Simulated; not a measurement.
## Run report: C3H9Al, geometry relaxation (part 3 of 3)

Continued. System: C3H9Al. Method: RKS PBE0-D4/def2-TZVP. The geometry is a transition state displaced along its imaginary mode. The reaction was set up to form C2–H4 and to break Al1–C2 and C3–H4 (atoms counted from 1 in the order of the input); sticks are drawn by distance alone.

Geometry of the input (Å):
```
Al -0.4974  -0.0245  -0.2512
C  0.6849  0.1755  1.4164
C  -0.5429  -1.8787  -0.1154
H  0.4483  -1.2351  0.5050
C  -0.3502  1.4843  -1.4859
H  0.0078  0.6994  2.0872
H  1.2283  -0.5382  2.0624
H  1.4449  0.8486  1.0263
H  -0.6319  -2.6226  -0.9281
H  -0.9020  -2.3187  0.8166
H  -0.9303  1.3933  -2.4030
H  0.7025  1.6167  -1.7583
H  -0.6618  2.4003  -0.9719
```

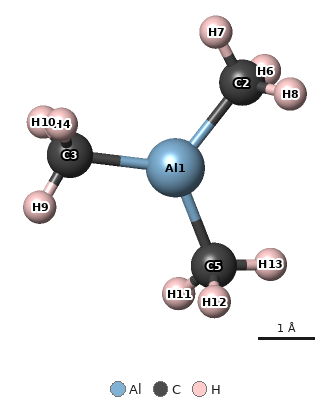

**Figure 1.** The geometry at step 32 of the log (ball-and-stick view, seen at a tilt; atoms are numbered from 1 in the order of the input).

**Trajectory as extended XYZ, continued**
```
13
Properties=species:S:1:pos:R:3:forces:R:3 step=24 energy=-9849.72938
Al    0.0004   -0.0080   -0.0034    0.0100  -0.0017  -0.0049
C     0.8044    0.5951    1.6775   -0.0040  -0.0021   0.0020
C    -0.4237   -1.9013   -0.2687   -0.0039  -0.0004   0.0037
H     0.3791   -2.5540    0.0890   -0.0016   0.0020  -0.0011
C    -0.3791    1.2971   -1.4132    0.0018   0.0258  -0.0256
H     0.0850    1.1893    2.2537    0.0002   0.0011   0.0010
H     1.1357   -0.2253    2.3191   -0.0004   0.0007   0.0000
H     1.6629    1.2514    1.4987   -0.0004   0.0000  -0.0016
H    -0.6290   -2.1552   -1.3119    0.0004   0.0011   0.0003
H    -1.3161   -2.1716    0.3093    0.0024  -0.0015  -0.0013
H    -1.2754    1.0426   -1.9883    0.0265   0.0095   0.0161
H     0.4518    1.3243   -2.1315   -0.0332  -0.0031   0.0260
H    -0.4959    2.3157   -1.0300    0.0021  -0.0314  -0.0146
13
Properties=species:S:1:pos:R:3:forces:R:3 step=25 energy=-9849.72949
Al    0.0025   -0.0081   -0.0025   -0.0012   0.0002   0.0006
C     0.7996    0.5962    1.6811   -0.0033  -0.0011   0.0026
C    -0.4197   -1.9013   -0.2712   -0.0044  -0.0015  -0.0008
H     0.3875   -2.5538    0.0767   -0.0006   0.0018  -0.0005
C    -0.3776    1.2965   -1.4128    0.0031   0.0272  -0.0248
H     0.0790    1.1937    2.2525    0.0011  -0.0007  -0.0018
H     1.1268   -0.2229    2.3265   -0.0002   0.0006  -0.0015
H     1.6600    1.2504    1.5038    0.0017   0.0006   0.0006
H    -0.6322   -2.1503   -1.3142    0.0008  -0.0010   0.0017
H    -1.3069   -2.1773    0.3123    0.0050   0.0021  -0.0015
H    -1.2893    1.0553   -1.9692    0.0222   0.0041   0.0136
H     0.4389    1.3023   -2.1474   -0.0274  -0.0020   0.0218
H    -0.4687    2.3197   -1.0355    0.0031  -0.0302  -0.0099
13
Properties=species:S:1:pos:R:3:forces:R:3 step=26 energy=-9849.72954
Al    0.0029   -0.0073   -0.0011    0.0014  -0.0017  -0.0002
C     0.7932    0.5973    1.6856   -0.0056   0.0010   0.0050
C    -0.4142   -1.9010   -0.2745   -0.0065  -0.0035  -0.0028
H     0.3997   -2.5516    0.0613   -0.0020   0.0033  -0.0004
C    -0.3759    1.2960   -1.4127    0.0029   0.0349  -0.0354
H     0.0721    1.2001    2.2508    0.0039  -0.0025  -0.0026
H     1.1133   -0.2210    2.3355   -0.0010   0.0012  -0.0028
H     1.6574    1.2471    1.5107    0.0012  -0.0001   0.0008
H    -0.6360   -2.1454   -1.3168    0.0012  -0.0008   0.0062
H    -1.2939   -2.1844    0.3169    0.0075   0.0023  -0.0032
H    -1.3069    1.0717   -1.9448    0.0326   0.0079   0.0183
H     0.4220    1.2739   -2.1677   -0.0379   0.0002   0.0330
H    -0.4336    2.3247   -1.0429    0.0022  -0.0420  -0.0159
13
Properties=species:S:1:pos:R:3:forces:R:3 step=27 energy=-9849.72959
Al    0.0034   -0.0069   -0.0020   -0.0013  -0.0010   0.0014
C     0.7927    0.5968    1.6855   -0.0031   0.0009   0.0031
C    -0.4136   -1.9008   -0.2744   -0.0041  -0.0026  -0.0033
H     0.4009   -2.5506    0.0618   -0.0014   0.0023  -0.0005
C    -0.3760    1.2966   -1.4132    0.0047   0.0274  -0.0289
H     0.0716    1.2001    2.2502    0.0025  -0.0016  -0.0020
H     1.1112   -0.2222    2.3352   -0.0006   0.0007  -0.0017
H     1.6578    1.2457    1.5119    0.0007  -0.0002   0.0008
H    -0.6359   -2.1467   -1.3162    0.0011  -0.0005   0.0047
H    -1.2926   -2.1838    0.3180    0.0053   0.0018  -0.0020
H    -1.3079    1.0734   -1.9436    0.0252   0.0060   0.0145
H     0.4203    1.2735   -2.1694   -0.0302  -0.0003   0.0258
H    -0.4317    2.3252   -1.0436    0.0012  -0.0329  -0.0119
13
Properties=species:S:1:pos:R:3:forces:R:3 step=28 energy=-9849.72971
Al    0.0026   -0.0051   -0.0030    0.0048  -0.0006  -0.0021
C     0.7881    0.5960    1.6872   -0.0004   0.0001   0.0010
C    -0.4094   -1.8999   -0.2757   -0.0022  -0.0009   0.0009
H     0.4105   -2.5456    0.0552   -0.0006   0.0007  -0.0011
C    -0.3756    1.2982   -1.4148    0.0029   0.0049  -0.0079
H     0.0688    1.2044    2.2485    0.0004   0.0008   0.0007
H     1.0981   -0.2253    2.3382   -0.0004   0.0010   0.0003
H     1.6588    1.2387    1.5177   -0.0021  -0.0014  -0.0009
H    -0.6383   -2.1481   -1.3153    0.0007   0.0016   0.0008
H    -1.2822   -2.1863    0.3240    0.0007  -0.0016  -0.0001
H    -1.3171    1.0848   -1.9309    0.0058   0.0026   0.0038
H     0.4088    1.2602   -2.1814   -0.0085  -0.0013   0.0075
H    -0.4129    2.3281   -1.0493   -0.0011  -0.0058  -0.0029
13
Properties=species:S:1:pos:R:3:forces:R:3 step=29 energy=-9849.72978
Al    0.0045   -0.0039   -0.0039   -0.0041   0.0014   0.0019
C     0.7817    0.5961    1.6905    0.0035  -0.0017   0.0011
C    -0.4040   -1.8993   -0.2782    0.0002  -0.0040   0.0046
H     0.4233   -2.5417    0.0411   -0.0035   0.0009  -0.0030
C    -0.3743    1.2990   -1.4159    0.0040   0.0019  -0.0124
H     0.0637    1.2120    2.2450    0.0007   0.0000  -0.0010
H     1.0806   -0.2262    2.3457   -0.0006   0.0034  -0.0006
H     1.6591    1.2309    1.5254   -0.0031  -0.0018   0.0000
H    -0.6441   -2.1463   -1.3155    0.0010   0.0018   0.0005
H    -1.2675   -2.1915    0.3321    0.0039   0.0002  -0.0026
H    -1.3306    1.0998   -1.9108    0.0134   0.0057   0.0068
H     0.3927    1.2395   -2.1987   -0.0142   0.0025   0.0114
H    -0.3849    2.3318   -1.0566   -0.0012  -0.0103  -0.0066
13
Properties=species:S:1:pos:R:3:forces:R:3 step=30 energy=-9849.72974 accepted=F
Al    0.0018   -0.0019   -0.0027    0.0119   0.0002  -0.0023
C     0.7712    0.5966    1.6960   -0.0013  -0.0019   0.0077
C    -0.3957   -1.8988   -0.2820   -0.0080  -0.0128   0.0135
H     0.4449   -2.5347    0.0164   -0.0123   0.0090  -0.0068
C    -0.3722    1.3000   -1.4171   -0.0030   0.0184  -0.0395
H     0.0574    1.2263    2.2406    0.0060  -0.0026  -0.0023
H     1.0527   -0.2265    2.3582   -0.0028   0.0092  -0.0051
H     1.6595    1.2175    1.5351   -0.0068  -0.0038  -0.0004
H    -0.6540   -2.1420   -1.3160    0.0020   0.0021   0.0060
H    -1.2432   -2.2039    0.3450    0.0144   0.0018  -0.0122
H    -1.3504    1.1250   -1.8805    0.0493   0.0170   0.0194
H     0.3683    1.2055   -2.2235   -0.0453   0.0090   0.0448
H    -0.3401    2.3372   -1.0692   -0.0042  -0.0455  -0.0228
13
Properties=species:S:1:pos:R:3:forces:R:3 step=31 energy=-9849.72987
Al    0.0036   -0.0034   -0.0027   -0.0006   0.0022  -0.0006
C     0.7762    0.5969    1.6937   -0.0013  -0.0029   0.0027
C    -0.4000   -1.8993   -0.2805   -0.0022  -0.0045   0.0060
H     0.4348   -2.5388    0.0250   -0.0033   0.0016  -0.0028
C    -0.3729    1.2988   -1.4161    0.0008   0.0031  -0.0073
H     0.0609    1.2216    2.2419    0.0018  -0.0008  -0.0020
H     1.0651   -0.2249    2.3539   -0.0006   0.0032  -0.0010
H     1.6598    1.2234    1.5301   -0.0008  -0.0004  -0.0004
H    -0.6515   -2.1426   -1.3160    0.0010   0.0015   0.0012
H    -1.2539   -2.1994    0.3395    0.0052   0.0006  -0.0038
H    -1.3396    1.1120   -1.8954    0.0094   0.0035   0.0046
H     0.3804    1.2223   -2.2103   -0.0093   0.0017   0.0083
H    -0.3627    2.3336   -1.0630   -0.0002  -0.0088  -0.0049
13
Properties=species:S:1:pos:R:3:forces:R:3 step=32 energy=-9849.72977 accepted=F
Al    0.0028   -0.0020   -0.0010    0.0016   0.0011   0.0011
C     0.7614    0.5984    1.7018   -0.0006   0.0013   0.0145
C    -0.3892   -1.8993   -0.2862   -0.0063  -0.0284   0.0137
H     0.4655   -2.5310   -0.0174   -0.0275   0.0191  -0.0108
C    -0.3694    1.2988   -1.4169   -0.0048   0.0298  -0.0497
H     0.0534    1.2472    2.2321    0.0140  -0.0105  -0.0095
H     1.0220   -0.2225    2.3756   -0.0041   0.0161  -0.0121
H     1.6625    1.2018    1.5432   -0.0110  -0.0070   0.0042
H    -0.6720   -2.1337   -1.3162    0.0052   0.0011   0.0206
H    -1.2165   -2.2191    0.3607    0.0284   0.0089  -0.0238
H    -1.3631    1.1442   -1.8553    0.0603   0.0145   0.0230
H     0.3480    1.1791   -2.2409   -0.0512   0.0127   0.0539
H    -0.3054    2.3383   -1.0792   -0.0040  -0.0586  -0.0250
13
Properties=species:S:1:pos:R:3:forces:R:3 step=33 energy=-9849.72995
Al    0.0020   -0.0030   -0.0013    0.0059   0.0002  -0.0005
C     0.7698    0.5978    1.6972   -0.0042  -0.0015  -0.0003
C    -0.3957   -1.8996   -0.2828   -0.0024   0.0017   0.0019
H     0.4480   -2.5356    0.0049    0.0013   0.0006  -0.0007
C    -0.3714    1.2986   -1.4161   -0.0021   0.0009  -0.0001
H     0.0586    1.2341    2.2370    0.0003   0.0012   0.0002
H     1.0460   -0.2228    2.3640    0.0001  -0.0003   0.0002
H     1.6613    1.2133    1.5345    0.0012   0.0008  -0.0003
H    -0.6614   -2.1377   -1.3159   -0.0004  -0.0009  -0.0011
H    -1.2371   -2.2094    0.3489   -0.0001  -0.0010  -0.0002
H    -1.3482    1.1251   -1.8793    0.0036   0.0025   0.0009
H     0.3676    1.2045   -2.2214   -0.0032   0.0006   0.0028
H    -0.3394    2.3349   -1.0695    0.0002  -0.0047  -0.0026
13
Properties=species:S:1:pos:R:3:forces:R:3 step=34 energy=-9849.72989 accepted=F
Al    0.0080   -0.0033   -0.0022   -0.0313   0.0035   0.0154
C     0.7580    0.5994    1.7035    0.0105   0.0020   0.0046
C    -0.3870   -1.9001   -0.2877    0.0078  -0.0183  -0.0013
H     0.4719   -2.5313   -0.0329   -0.0197   0.0099  -0.0072
C    -0.3683    1.2981   -1.4163    0.0069   0.0138  -0.0342
H     0.0519    1.2570    2.2249    0.0091  -0.0092  -0.0101
H     1.0082   -0.2191    2.3837   -0.0021   0.0110  -0.0092
H     1.6646    1.1949    1.5469   -0.0079  -0.0054   0.0082
H    -0.6817   -2.1303   -1.3152    0.0046  -0.0015   0.0175
H    -1.2052   -2.2242    0.3678    0.0182   0.0097  -0.0138
H    -1.3657    1.1489   -1.8462    0.0383   0.0072   0.0160
H     0.3410    1.1732   -2.2453   -0.0322   0.0116   0.0289
H    -0.2957    2.3369   -1.0807   -0.0022  -0.0342  -0.0147
13
Properties=species:S:1:pos:R:3:forces:R:3 step=35 energy=-9849.73002
Al    0.0008   -0.0025   -0.0002    0.0086  -0.0010  -0.0047
C     0.7638    0.5986    1.7003   -0.0020   0.0011   0.0024
C    -0.3916   -1.8998   -0.2852   -0.0038  -0.0031   0.0028
H     0.4609   -2.5318   -0.0141   -0.0037   0.0036  -0.0013
C    -0.3701    1.2984   -1.4161   -0.0015   0.0001  -0.0014
H     0.0566    1.2463    2.2320    0.0025  -0.0011  -0.0002
H     1.0273   -0.2212    2.3733   -0.0010   0.0024  -0.0015
H     1.6632    1.2033    1.5394   -0.0034  -0.0027   0.0001
H    -0.6712   -2.1344   -1.3155    0.0008   0.0006   0.0040
H    -1.2208   -2.2185    0.3582    0.0045  -0.0003  -0.0034
H    -1.3562    1.1380   -1.8644    0.0022   0.0018   0.0006
H     0.3551    1.1883   -2.2318   -0.0031  -0.0005   0.0038
H    -0.3176    2.3357   -1.0756   -0.0002  -0.0009  -0.0011
13
Properties=species:S:1:pos:R:3:forces:R:3 step=36 energy=-9849.73006
Al    0.0049   -0.0028   -0.0020   -0.0177   0.0017   0.0093
C     0.7573    0.5989    1.7030    0.0038   0.0002   0.0002
C    -0.3867   -1.9002   -0.2871    0.0043  -0.0041  -0.0011
H     0.4735   -2.5292   -0.0334   -0.0046   0.0018  -0.0021
C    -0.3685    1.2988   -1.4166    0.0054   0.0061  -0.0105
H     0.0530    1.2578    2.2245    0.0019  -0.0028  -0.0037
H     1.0060   -0.2199    2.3828   -0.0007   0.0023  -0.0022
H     1.6649    1.1924    1.5465    0.0005   0.0000   0.0029
H    -0.6822   -2.1321   -1.3136    0.0008  -0.0016   0.0026
H    -1.2028   -2.2258    0.3694    0.0056   0.0043  -0.0031
H    -1.3649    1.1517   -1.8472    0.0102   0.0012   0.0055
H     0.3404    1.1736   -2.2445   -0.0087   0.0035   0.0060
H    -0.2948    2.3369   -1.0815   -0.0007  -0.0125  -0.0038
13
Properties=species:S:1:pos:R:3:forces:R:3 step=37 energy=-9849.73007
Al    0.0008   -0.0017   -0.0004    0.0021  -0.0021   0.0035
C     0.7503    0.5994    1.7060   -0.0020   0.0032   0.0079
C    -0.3819   -1.9004   -0.2892   -0.0037  -0.0120   0.0031
H     0.4880   -2.5237   -0.0532   -0.0133   0.0101  -0.0046
C    -0.3672    1.2991   -1.4171   -0.0019   0.0182  -0.0270
H     0.0514    1.2703    2.2199    0.0081  -0.0061  -0.0043
H     0.9853   -0.2188    2.3917   -0.0023   0.0074  -0.0070
H     1.6664    1.1805    1.5513   -0.0049  -0.0032   0.0027
H    -0.6921   -2.1293   -1.3122    0.0029  -0.0012   0.0104
H    -1.1841   -2.2364    0.3796    0.0132   0.0049  -0.0111
H    -1.3735    1.1675   -1.8315    0.0326   0.0074   0.0120
H     0.3266    1.1554   -2.2558   -0.0261   0.0070   0.0274
H    -0.2699    2.3382   -1.0889   -0.0047  -0.0337  -0.0129
13
Properties=species:S:1:pos:R:3:forces:R:3 step=38 energy=-9849.73012
Al    0.0015   -0.0020   -0.0003   -0.0005  -0.0004   0.0003
C     0.7519    0.5996    1.7055   -0.0007   0.0015   0.0045
C    -0.3831   -1.9003   -0.2890   -0.0020  -0.0071   0.0025
H     0.4847   -2.5247   -0.0491   -0.0074   0.0053  -0.0026
C    -0.3675    1.2987   -1.4169    0.0013   0.0094  -0.0136
H     0.0518    1.2676    2.2213    0.0044  -0.0035  -0.0028
H     0.9901   -0.2188    2.3897   -0.0010   0.0041  -0.0035
H     1.6660    1.1836    1.5505   -0.0034  -0.0026   0.0014
H    -0.6899   -2.1300   -1.3128    0.0020   0.0001   0.0063
H    -1.1882   -2.2341    0.3769    0.0078   0.0026  -0.0059
H    -1.3714    1.1644   -1.8346    0.0143   0.0030   0.0060
H     0.3291    1.1590   -2.2532   -0.0127   0.0026   0.0129
H    -0.2749    2.3373   -1.0876   -0.0023  -0.0149  -0.0054
13
Properties=species:S:1:pos:R:3:forces:R:3 step=39 energy=-9849.73015
Al    0.0018   -0.0018   -0.0006   -0.0026   0.0000   0.0004
C     0.7502    0.5996    1.7061    0.0011   0.0013   0.0024
C    -0.3818   -1.9003   -0.2895   -0.0014  -0.0045   0.0007
H     0.4878   -2.5235   -0.0538   -0.0038   0.0027  -0.0014
C    -0.3670    1.2988   -1.4173    0.0036   0.0026  -0.0059
H     0.0511    1.2700    2.2198    0.0022  -0.0017  -0.0018
H     0.9847   -0.2188    2.3915   -0.0004   0.0022  -0.0020
H     1.6663    1.1809    1.5525   -0.0028  -0.0022   0.0010
H    -0.6924   -2.1298   -1.3120    0.0016   0.0004   0.0039
H    -1.1834   -2.2357    0.3796    0.0048   0.0016  -0.0030
H    -1.3730    1.1683   -1.8303    0.0031   0.0002   0.0022
H     0.3249    1.1554   -2.2563   -0.0046   0.0004   0.0042
H    -0.2691    2.3370   -1.0897   -0.0007  -0.0030  -0.0006
13
Properties=species:S:1:pos:R:3:forces:R:3 step=40 energy=-9849.73019
Al    0.0014   -0.0013   -0.0007   -0.0018   0.0007  -0.0007
C     0.7450    0.6000    1.7082    0.0021   0.0007   0.0022
C    -0.3782   -1.9003   -0.2910   -0.0017  -0.0042   0.0012
H     0.4979   -2.5194   -0.0688   -0.0027   0.0015  -0.0010
C    -0.3657    1.2991   -1.4180    0.0025  -0.0010  -0.0022
H     0.0497    1.2790    2.2155    0.0013  -0.0012  -0.0011
H     0.9683   -0.2181    2.3977   -0.0003   0.0020  -0.0011
H     1.6676    1.1718    1.5575   -0.0031  -0.0023   0.0003
H    -0.7006   -2.1287   -1.3100    0.0014   0.0012   0.0030
H    -1.1687   -2.2423    0.3878    0.0039   0.0010  -0.0025
H    -1.3784    1.1798   -1.8179   -0.0011  -0.0005   0.0004
H     0.3133    1.1437   -2.2649   -0.0008  -0.0004   0.0005
H    -0.2515    2.3369   -1.0953    0.0003   0.0023   0.0009
```

**Summary**

- outcome: converged
- total energy: −9849.7302 eV
- mean-field energy: −9849.5586 eV
- dispersion energy: −0.1717 eV
- SCF solution under orbital rotations: stable
- largest force (length of the vector) at the end: 0.005 eV/Å
- dipole moment: 0.00 D
- hardware: 4 threads of Arm Neoverse V2, 23 GiB of memory available, shared host
- wall time: 81 s (CPU time 5.1 min)
- peak memory: 0.49 GiB
